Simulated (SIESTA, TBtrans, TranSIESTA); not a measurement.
# Transport through Bi chain with one bond drawn out by 1.4 Å

Aim: the current through Bi chain with one bond drawn out by 1.4 Å as the bias grows, with the potential solved under bias. The current runs along the third cell vector; the first and last atoms are layers of the leads.

Program: SIESTA 5.4.2, TranSIESTA 5.4.2 and TBtrans 5.4.2. Level of theory: PBE, numerical atomic orbitals (SZP), PseudoDojo norm-conserving files converted to PSML; Green functions with half-infinite leads, in the first sound run; inputs show where later runs differ. Results are calculated unless marked as measured.

## 1. The structure

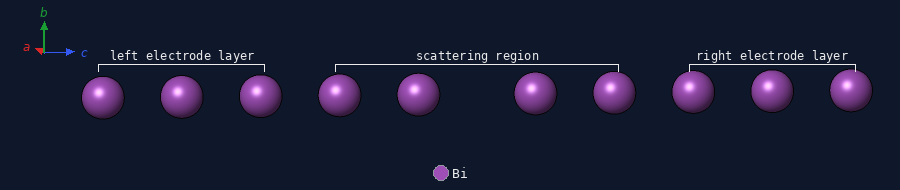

The starting structure, seen from the side, with the c axis across the page (bismuth purple).

The cell holds 10 atoms: 10 Bi. Cell: a = 9.000 Å, b = 9.000 Å, c = 30.400 Å, α = 90.0°, β = 90.0°, γ = 90.0°. Regions: left electrode layer, 3 atoms (3 Bi); scattering region, 4 atoms (4 Bi); right electrode layer, 3 atoms (3 Bi). Vacuum lies along a and b. The structure's axis is c.

Coordinates:

```cif
data_structure
_symmetry_space_group_name_H-M 'P 1'
_symmetry_Int_Tables_number 1
_cell_length_a 9.0000
_cell_length_b 9.0000
_cell_length_c 30.4000
_cell_angle_alpha 90.000
_cell_angle_beta 90.000
_cell_angle_gamma 90.000
_cell_volume 2462.40
loop_
_atom_site_label
_atom_site_type_symbol
_atom_site_fract_x
_atom_site_fract_y
_atom_site_fract_z
_atom_site_occupancy
Bi1 Bi 0.50000 0.50000 0.04770 1
Bi2 Bi 0.50000 0.50000 0.14309 1
Bi3 Bi 0.50000 0.50000 0.23849 1
Bi4 Bi 0.50000 0.50000 0.33388 1
Bi5 Bi 0.50000 0.50000 0.42928 1
Bi6 Bi 0.50000 0.50000 0.57072 1
Bi7 Bi 0.50000 0.50000 0.66612 1
Bi8 Bi 0.50000 0.50000 0.76151 1
Bi9 Bi 0.50000 0.50000 0.85691 1
Bi10 Bi 0.50000 0.50000 0.95230 1
```

## 2. Bulk run of the lead

The half-infinite leads enter through self-energies, which come from the Hamiltonian of one bulk principal layer. This run also gives the lead's Fermi level, to which the junction is matched.

Contents of ELEC.fdf:

```
SystemLabel ELEC
NumberOfAtoms 3
NumberOfSpecies 1
%block ChemicalSpeciesLabel
  1 83 Bi
%endblock ChemicalSpeciesLabel
LatticeConstant 1.0 Ang
%block LatticeVectors
  9.000000 0.000000 0.000000
  0.000000 9.000000 0.000000
  0.000000 0.000000 8.700000
%endblock LatticeVectors
AtomicCoordinatesFormat Ang
%block AtomicCoordinatesAndAtomicSpecies
  4.500000 4.500000 1.450000 1
  4.500000 4.500000 4.350000 1
  4.500000 4.500000 7.250000 1
%endblock AtomicCoordinatesAndAtomicSpecies
XC.Functional GGA
XC.Authors PBE
PAO.BasisSize SZP
PAO.EnergyShift 0.01 Ry
PAO.SplitNorm 0.15
Mesh.Cutoff 250 Ry
ElectronicTemperature 300 K
Spin non-polarized
MaxSCFIterations 200
SCF.MustConverge true
SCF.DM.Tolerance 0.0001
SCF.H.Tolerance 0.001 eV
SCF.Mixer.Method Pulay
SCF.Mixer.Weight 0.1
SCF.Mixer.History 10
WriteMullikenPop 1
%block kgrid.MonkhorstPack
  1 0 0 0.0
  0 1 0 0.0
  0 0 36 0.0
%endblock kgrid.MonkhorstPack
Diag.ParallelOverK true
TS.HS.Save true
TS.DE.Save true
```

The run is started by

```console
$ OMP_NUM_THREADS=1 mpirun -n 2 siesta ELEC.fdf > main.lead.out
```

Output:

```text
[set-up: chosen lines alone; mixer, timer, moment and ruler lines and repeats of a warning are left out throughout]
                           *  WELCOME TO SIESTA  *
reinit: Reading from file ELEC.fdf
reinit: System Label: ELEC
Semicore shell(s) with 10 electrons included in the valence for Bi
%block PAO.Basis                 # Define Basis set
# WARNING: This information might be incomplete!
Bi                    4                    # Species label, number of l-shells
 n=6   0   1                         # n, l, Nzeta
   5.149
   1.000
 n=6   1   1                         # n, l, Nzeta
   7.025
   1.000
 n=5   2   1                         # n, l, Nzeta
   3.455
   1.000
 n=6   2   1                         # n, l, Nzeta
   7.025
   1.000
%endblock PAO.Basis
siesta: System type = chain
initatomlists: Number of atoms, orbitals, and projectors:      3    42    54
redata: Spin configuration                          = none
redata: Mesh Cutoff                                 =   250.0000 Ry
redata: Max. number of SCF Iter                     =      200
Total number of electrons:    45.000000
siesta: k-grid: Number of k-points = 19
Attempting to read DM from file... Failed...
InitMesh: MESH = 90 x 90 x 90 = 729000
InitMesh: Mesh cutoff (required, used) =   250.000   276.377 Ry
[...]
iscf     Eharris(eV)        E_KS(eV)     FreeEng(eV)     dDmax    Ef(eV) dHmax(eV)
   scf:    1    -6693.524093    -6690.170412    -6690.176113  0.485150 -3.387264  3.147507
   scf:    2    -6690.257379    -6690.214173    -6690.219778  0.005990 -3.476161  2.761935
   scf:    3    -6690.492798    -6690.369179    -6690.374982  0.052041 -4.149747  0.050327
   scf:    4    -6690.369321    -6690.369252    -6690.375023  0.000483 -4.142070  0.017336
   scf:    5    -6690.369427    -6690.369341    -6690.375048  0.000583 -4.139393  0.012532
   scf:    6    -6690.369341    -6690.369341    -6690.375048  0.000026 -4.139808  0.010765
   scf:    7    -6690.369334    -6690.369337    -6690.375050  0.000158 -4.142549  0.000192
mix: Pulay -- inversion failed, > SVD [rank/size] 3 / 6
   scf:    8    -6690.369337    -6690.369337    -6690.375050  0.000003 -4.142591  0.000014
SCF Convergence by DM+H criterion
max |DM_out - DM_in|         :     0.0000025976
max |H_out - H_in|      (eV) :     0.0000141848
SCF cycle converged after 8 iterations
[...]
siesta: E_KS(eV) =            -6690.3693
[...]
Max    0.000000    constrained
[...]
siesta: Final energy (eV):
siesta:  Band Struct. =    -937.016822
siesta:       Kinetic =    3189.156101
siesta:       Hartree =    4109.594891
siesta:         Edftu =       0.000000
siesta:       Eso     =       0.000000
siesta:    Ext. field =       0.000000
siesta:         Exch. =   -1655.924221
siesta:         Corr. =    -108.295807
siesta:     Bulk bias =       0.000000
siesta:   Exch.-corr. =   -1764.220028
siesta:  Ion-electron =  -11328.940278
siesta:       Ion-ion =    -895.960023
siesta:       Ekinion =       0.000000
siesta: D3 dispersion =       0.000000
siesta:         Total =   -6690.369337
siesta:         Fermi =      -4.142591
[...]
WARNING: BASIS_ENTHALPY and BASIS_HARRIS_ENTHALPY files are deprecated. They will be removed in future releases.
[...]
Mulliken Atomic Populations:
Atom #   charge [q] valence [e]  Species
     1     0.000000   15.000000  Bi
     2     0.000000   15.000000  Bi
     3    -0.000000   15.000000  Bi
--------------------
 Total     0.000000
[...]
Job completed
Job completed
```

It took 3.8 s on 2 MPI ranks of Arm Neoverse V2, shared host; peak memory 0.41 GiB.

Numbers from this step:

* free energy: -6690.3750 eV
* Fermi energy: -4.143 eV
* orbitals: 42
* largest coupling past the next principal layer: 0 eV

SIESTA lists orbital radii in bohr. The longest on the lead's atoms, 7.03 bohr, is 3.72 Å, so two such orbitals overlap up to 7.43 Å; the nearest atoms of layers two apart are 11.60 Å apart. The projectors of the pseudopotentials let the Hamiltonian reach a little farther than the overlap.

A principal layer may touch only the next one. The stored Hamiltonian has no element past the next layer.

## 3. Self-consistent junction, 0 V, case first run

This step: PBE, numerical atomic orbitals (SZP), PseudoDojo norm-conserving files converted to PSML; open system by non-equilibrium Green functions (TranSIESTA 5.4.2).

Now the junction itself. A periodic cycle gives a start, then the density is found from Green functions with open boundaries, summed on a complex contour that starts below the deepest valence shell.

Contents of DEV.fdf:

```
SystemLabel DEV
NumberOfAtoms 10
NumberOfSpecies 1
%block ChemicalSpeciesLabel
  1 83 Bi
%endblock ChemicalSpeciesLabel
LatticeConstant 1.0 Ang
%block LatticeVectors
  9.000000 0.000000 0.000000
  0.000000 9.000000 0.000000
  0.000000 0.000000 30.400000
%endblock LatticeVectors
AtomicCoordinatesFormat Ang
%block AtomicCoordinatesAndAtomicSpecies
  4.500000 4.500000 1.450000 1
  4.500000 4.500000 4.350000 1
  4.500000 4.500000 7.250000 1
  4.500000 4.500000 10.150000 1
  4.500000 4.500000 13.050000 1
  4.500000 4.500000 17.350000 1
  4.500000 4.500000 20.250000 1
  4.500000 4.500000 23.150000 1
  4.500000 4.500000 26.050000 1
  4.500000 4.500000 28.950000 1
%endblock AtomicCoordinatesAndAtomicSpecies
XC.Functional GGA
XC.Authors PBE
PAO.BasisSize SZP
PAO.EnergyShift 0.01 Ry
PAO.SplitNorm 0.15
Mesh.Cutoff 250 Ry
ElectronicTemperature 300 K
Spin non-polarized
MaxSCFIterations 200
SCF.MustConverge true
SCF.DM.Tolerance 0.002
SCF.H.Tolerance 0.03 eV
TS.SCF.DM.Tolerance 0.0001
TS.SCF.H.Tolerance 2.205e-04 Ry
SCF.Mixer.Method Pulay
SCF.Mixer.Weight 0.1
SCF.Mixer.History 10
WriteMullikenPop 1
%block kgrid.MonkhorstPack
  1 0 0 0.0
  0 1 0 0.0
  0 0 5 0.0
%endblock kgrid.MonkhorstPack
%block TS.Elecs
  Left
  Right
%endblock TS.Elecs
%block TS.Elec.Left
  HS ELEC.TSHS
  DM-init bulk
  chemical-potential Left
  semi-inf-direction -A3
  electrode-position 1
  bulk true
  Eta 0.0001 eV
  Out-of-core true
  tbt.Out-of-core false
%endblock TS.Elec.Left
%block TS.Elec.Right
  HS ELEC.TSHS
  DM-init bulk
  chemical-potential Right
  semi-inf-direction +A3
  electrode-position end -1
  bulk true
  Eta 0.0001 eV
  Out-of-core true
  tbt.Out-of-core false
%endblock TS.Elec.Right
%block TS.ChemPots
  Left
  Right
%endblock TS.ChemPots
%block TS.ChemPot.Left
  mu V/2
  contour.eq
    begin
      C-Left
      T-Left
    end
%endblock TS.ChemPot.Left
%block TS.Contour.C-Left
  part circle
  from -50.0 eV + V/2 to -10 kT + V/2
  points 25
  method g-legendre
%endblock TS.Contour.C-Left
%block TS.Contour.T-Left
  part tail
  from prev to inf
  points 10
  method g-fermi
%endblock TS.Contour.T-Left
%block TS.ChemPot.Right
  mu -V/2
  contour.eq
    begin
      C-Right
      T-Right
    end
%endblock TS.ChemPot.Right
%block TS.Contour.C-Right
  part circle
  from -50.0 eV - V/2 to -10 kT - V/2
  points 25
  method g-legendre
%endblock TS.Contour.C-Right
%block TS.Contour.T-Right
  part tail
  from prev to inf
  points 10
  method g-fermi
%endblock TS.Contour.T-Right
TS.Elecs.Neglect.Principal true
TS.Contours.Eq.Pole 2.5 eV
%block TS.Contours.nEq
  neq
%endblock TS.Contours.nEq
%block TS.Contour.nEq.neq
  part line
  from -|V|/2 - 5 kT to |V|/2 + 5 kT
  delta 0.02 eV
  method mid-rule
%endblock TS.Contour.nEq.neq
SaveElectrostaticPotential true
DM.UseSaveDM true
SolutionMethod transiesta
TS.Voltage 0 eV
TS.SCF.dQ.Converge false
TS.Contours.nEq.Eta 0.005 eV
```

The run is started by

```console
$ OMP_NUM_THREADS=1 mpirun -n 2 siesta DEV.fdf > main.scf0.out
```

Output:

```text
[set-up: chosen lines alone; mixer, timer, moment and ruler lines and repeats of a warning are left out throughout]
                           *  WELCOME TO SIESTA  *
reinit: Reading from file DEV.fdf
reinit: System Label: DEV
Semicore shell(s) with 10 electrons included in the valence for Bi
# WARNING: This information might be incomplete!
siesta: System type = chain
initatomlists: Number of atoms, orbitals, and projectors:     10   140   180
redata: Spin configuration                          = none
redata: Mesh Cutoff                                 =   250.0000 Ry
redata: Max. number of SCF Iter                     =      200
Total number of electrons:   150.000000
siesta: k-grid: Number of k-points = 3
ts: Voltage                                         =    0.0000 Volts
ts: Electronic temperature                          =  300.000000 K
ts: Solution method                                 =    BTD
ts:           >> Electrodes <<
ts: >> Left
ts:   Semi-infinite direction for electrode         = negative wrt. E3
ts:   Chemical shift                                =    0.000000 eV
ts:   Electronic temperature                        =  300.000000 K
ts:   Bulk H, S in electrode region                 =    T
ts: >> Right
ts:   Semi-infinite direction for electrode         = positive wrt. E3
ts:   Chemical shift                                =    0.000000 eV
ts:   Electronic temperature                        =  300.000000 K
ts:   Bulk H, S in electrode region                 =    T
ts:            >> Residual contour <<
ts:    Number of poles                              =   16
ts:          >> Equilibrium contour <<
 Left principal cell is perfect!
 Right principal cell is perfect!
Attempting to read DM, EDM from TSDE file... Failed...
Attempting to read DM from file... Failed...
transiesta: Initialization run using siesta
InitMesh: MESH = 90 x 90 x 300 = 2430000
InitMesh: Mesh cutoff (required, used) =   250.000   269.152 Ry
[...]
iscf     Eharris(eV)        E_KS(eV)     FreeEng(eV)     dDmax    Ef(eV) dHmax(eV)
   scf:    1   -22312.612448   -22299.784126   -22299.841756  0.663016 -3.397039  3.292801
   scf:    2   -22300.040818   -22299.917021   -22299.974470  0.009818 -3.500634  2.816543
   scf:    3   -22299.753357   -22299.988584   -22300.046039  0.034127 -3.774667  4.052105
   scf:    4   -22300.382542   -22300.334573   -22300.391300  0.060157 -4.157264  0.217429
   scf:    5   -22300.338842   -22300.338068   -22300.394843  0.003727 -4.178509  0.053105
   scf:    6   -22300.339277   -22300.338832   -22300.395625  0.002636 -4.180799  0.069106
   scf:    7   -22300.339828   -22300.339451   -22300.396133  0.003315 -4.180690  0.022451
   scf:    8   -22300.338994   -22300.339281   -22300.395939  0.001046 -4.199288  0.053891
   scf:    9   -22300.339442   -22300.339465   -22300.396110  0.001642 -4.184085  0.026841
SCF Convergence by DM+H criterion
max |DM_out - DM_in|         :     0.0016424892
max |H_out - H_in|      (eV) :     0.0268409587
SCF cycle converged after 9 iterations
[...]
*  WELCOME TO TRANSIESTA  *
[...]
transiesta: Initializing bulk DM in electrodes.
[...]
transiesta: Charge distribution, target =    150.00000
Total charge                  [Q]  :    149.91260
Device                        [D]  :     59.23227
Left                          [E1] :    44.19563
Left                 / device [C1] :     0.74235
Right                         [E2] :    44.19563
Right                / device [C2] :     0.74235
Other                         [O]  :      0.80437
Excess charge                [dQ]  : -8.73951E-02
ts-q:         D        E1        C1        E2        C2         dQ
ts-q:    59.295    44.196     0.739    44.196     0.739 -0.316E-01
[...]
iscf     Eharris(eV)        E_KS(eV)     FreeEng(eV)     dDmax    Ef(eV) dHmax(eV)
ts-scf:    1   -26188.424106   -26187.993654   -26187.993654  0.043551 -4.184085  0.347993
ts-q:    59.191    44.196     0.741    44.196     0.741 -0.132E+00
ts-scf:    2   -26187.169771   -26187.613027   -26187.613027  0.022419 -4.184085  0.641311
ts-q:    59.256    44.196     0.744    44.196     0.744 -0.608E-01
ts-scf:    3   -26188.285874   -26187.949267   -26187.949267  0.014827 -4.184085  0.231381
ts-q:    59.257    44.196     0.756    44.196     0.756 -0.345E-01
ts-scf:    4   -26188.482710   -26188.214994   -26188.214994  0.006092 -4.184085  0.092200
ts-q:    59.243    44.196     0.759    44.196     0.759 -0.431E-01
ts-scf:    5   -26188.209437   -26188.212994   -26188.212994  0.001694 -4.184085  0.019079
ts-q:    59.244    44.196     0.760    44.196     0.760 -0.414E-01
ts-scf:    6   -26188.196605   -26188.204707   -26188.204707  0.001451 -4.184085  0.008165
ts-q:    59.240    44.196     0.759    44.196     0.759 -0.467E-01
ts-scf:    7   -26188.139710   -26188.172628   -26188.172628  0.000564 -4.184085  0.020281
ts-q:    59.245    44.196     0.760    44.196     0.760 -0.401E-01
ts-scf:    8   -26188.242621   -26188.207182   -26188.207182  0.000688 -4.184085  0.012754
ts-q:    59.244    44.196     0.759    44.196     0.759 -0.414E-01
ts-scf:    9   -26188.193690   -26188.200530   -26188.200530  0.000216 -4.184085  0.006989
ts-q:    59.243    44.196     0.759    44.196     0.759 -0.433E-01
ts-scf:   10   -26188.180331   -26188.190574   -26188.190574  0.000218 -4.184085  0.004177
ts-q:    59.243    44.196     0.759    44.196     0.759 -0.433E-01
ts-scf:   11   -26188.191317   -26188.190941   -26188.190941  0.000013 -4.184085  0.003655
ts-q:    59.243    44.196     0.759    44.196     0.759 -0.426E-01
ts-scf:   12   -26188.198610   -26188.194723   -26188.194723  0.000084 -4.184085  0.000582
SCF Convergence by DM+H criterion
max |DM_out - DM_in|         :     0.0000835268
max |H_out - H_in|      (eV) :     0.0005822144
     Q(TS) - Q(dev)          :    -0.0425604914
SCF cycle converged after 12 iterations
[...]
siesta: E_KS(eV) =           -22300.3325
[...]
Max    1.409570    constrained
[...]
Max    1.409570    constrained
[...]
transiesta: Charge distribution, target =    150.00000
Total charge                  [Q]  :    149.95744
Device                        [D]  :     59.24319
Left                          [E1] :    44.19563
Left                 / device [C1] :     0.75931
Right                         [E2] :    44.19563
Right                / device [C2] :     0.75931
Other                         [O]  :      0.80437
Excess charge                [dQ]  : -4.25605E-02
[...]
siesta: Final energy (eV):
siesta:  Band Struct. =   -3128.361182
siesta:       Kinetic =   10630.683324
siesta:       Hartree =   13606.392980
siesta:         Edftu =       0.000000
siesta:       Eso     =       0.000000
siesta:    Ext. field =       0.000000
siesta:         Exch. =   -5519.285356
siesta:         Corr. =    -360.543635
siesta:     Bulk bias =       0.000000
siesta:   Exch.-corr. =   -5879.828991
siesta:  Ion-electron =  -37585.089630
siesta:       Ion-ion =   -3072.490184
siesta:       Ekinion =       0.000000
siesta: D3 dispersion =       0.000000
siesta:         Total =  -22300.332502
ts:         E-dN  =       0.000000
ts:     Band Stru =   -1250.133236
ts:       Kinetic =    4256.500130
ts:      Ion-elec =  -35098.768658
ts:         Total =  -26188.194723
siesta:         Fermi =      -4.184085
siesta: Atomic forces (eV/Ang):
siesta:      1    0.000000    0.000000    0.008869
siesta:      2    0.000000   -0.000000    0.079275
siesta:      3   -0.000000    0.000000   -0.407283
siesta:      4   -0.000000    0.000000    1.409570
siesta:      5    0.000000   -0.000000   -0.486830
siesta:      6   -0.000000    0.000000    0.486830
siesta:      7    0.000000   -0.000000   -1.409570
siesta:      8    0.000000    0.000000    0.407283
siesta:      9   -0.000000    0.000000   -0.079275
siesta:     10   -0.000000   -0.000000   -0.008869
siesta: ----------------------------------------
siesta:    Tot    0.000000    0.000000   -0.000000
[...]
WARNING: BASIS_ENTHALPY and BASIS_HARRIS_ENTHALPY files are deprecated. They will be removed in future releases.
[...]
Mulliken Atomic Populations:
Atom #   charge [q] valence [e]  Species
     1     0.000000   15.000000  Bi
     2    -0.000282   15.000282  Bi
     3     0.022812   14.977188  Bi
     4    -0.021380   15.021380  Bi
     5     0.020130   14.979870  Bi
     6     0.020130   14.979870  Bi
     7    -0.021380   15.021380  Bi
     8     0.022812   14.977188  Bi
     9    -0.000282   15.000282  Bi
    10    -0.000000   15.000000  Bi
--------------------
 Total     0.042560
[...]
dhscf: Vacuum level (max, mean) =    0.040939   -0.051427 eV
[...]
Job completed
Job completed
```

Wall time 22 s (2 MPI ranks); peak memory 0.66 GiB.

This step gave:

| Property | Result |
| --- | --- |
| orbitals | 140 |
| excess charge of the open region | -0.0426 e |

The open region is not held to a fixed charge; it ends 0.043 electron under neutrality, which can shift levels.

(Continued in part 2 of 4.)

[Logs are printed without paths, hosts, clocks, repeated set-up lines and the standing remarks that a program may print on its own settings, such as how far it seeks lower states.]

[Hosts, paths, dates, database ids (printed as entryN), source tags and the programs' standing remarks are cut or masked in the printed files.]

[The hand estimate by Mott's formula is printed only where it lies within 25 % of the full integral.]
